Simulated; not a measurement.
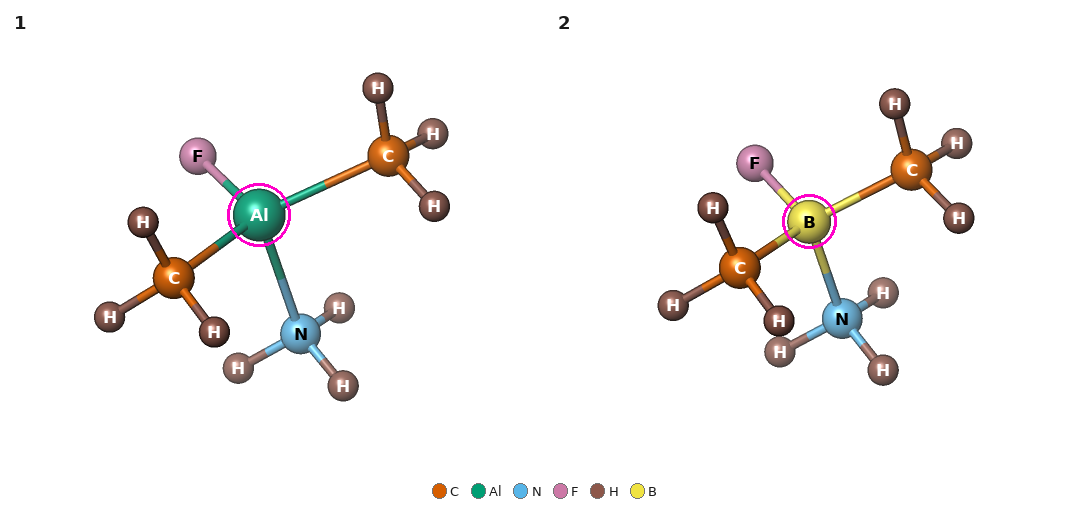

2 molecules with one skeleton, seen from the same side and at one scale; the atom that differs is circled. Charge 0, singlet. Computed geometries: PBE0-D4/def2-TZVP optimisations, one conformation each. Properties computed with an electronic-structure code.

One atom differs, called X below: Al in panel 1, B in panel 2. Their formulas are C2H9AlFN (`[CH3][Al-]([CH3])([NH3+])[F]`), C2H9BFN (`C[B-](C)([NH3+])F`).

> In which is the dipole moment larger (ωB97M-V/def2-TZVPP)?

In panel 1 (X = Al).

> In which is the mean length of X–C larger (PBE0-D4/def2-TZVP)?

In panel 1 (X = Al).

Give the values. With PBE0-D4/def2-TZVP: mean length of X–C (Å), length of X–F (Å), length of X–N (Å), angle N–X–F (°), harmonic zero-point energy (kJ/mol). With ωB97M-V/def2-QZVPP: HOMO energy (Kohn–Sham orbital) (eV), HOMO–LUMO gap (eV). With ωB97M-V/def2-TZVPP: dipole moment (D).

```
                            quantity  1 (Al)  2 (B)   2 − 1
              mean length of X–C (Å)   1.965  1.605  −0.360
                   length of X–F (Å)   1.687  1.411  −0.276
                   length of X–N (Å)   2.057  1.684  −0.373
                     angle N–X–F (°)    93.9  100.4    +6.5
HOMO energy (Kohn–Sham orbital) (eV)   −9.27  −9.77   −0.50
                  HOMO–LUMO gap (eV)   10.00  10.69   +0.69
                   dipole moment (D)    5.32   5.09   −0.23
 harmonic zero-point energy (kJ/mol)   294.7  315.9   +21.2
```

Wall-clock times with 14 atoms in the input: wB97M-V/def2-TZVPP single point (2 runs), 13 to 14 s each; PBE0-D4/def2-TZVP relaxation (2 runs), 20 to 24 s each; wB97M-V/def2-QZVPP single point (2 runs), 22 to 23 s each; PBE0-D4/def2-TZVP vibrational analysis (2 runs), 3.4 min each. They ran on 4 threads of Arm Neoverse V1. This isn't a like-for-like benchmark. The hosts were shared, and the program was a development build.
